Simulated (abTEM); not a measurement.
# Diffracted beams against thickness: MgNi₃C along [001]

MgNi₃C (space group Pm3̄m, No. 221), with a = 3.833 Å. A parallel beam of 200 keV electrons enters along [001]; the intensities behind ever thicker crystals come from a multislice simulation (abTEM), averaged over 3 snapshots of vibrating atoms. Each diffracted beam stands for itself alone; its equivalents by symmetry are as strong.

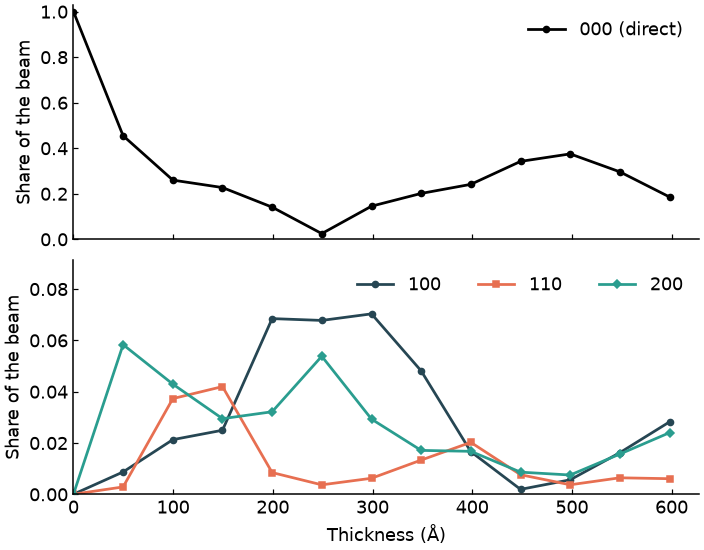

The direct beam falls to 2 % near 249 Å and is back at 37 % near 498 Å. Electrons scatter so strongly that those in the diffracted beams are scattered back again; in thick crystals intensity swings to and fro between the beams. The strongest diffracted beam, 100, reaches 7.0 % at 299 Å. The potential includes the change by bonding. With free atoms instead, the largest difference among the thicknesses shown is on 000 at 598 Å: 29.5 instead of 18.5 %. The points lie 50 Å apart, so quicker swings would not show.

Measured cost: 28 s on 1 thread of Arm Neoverse V1, shared host (abTEM, diffraction pattern, MgNi3C).
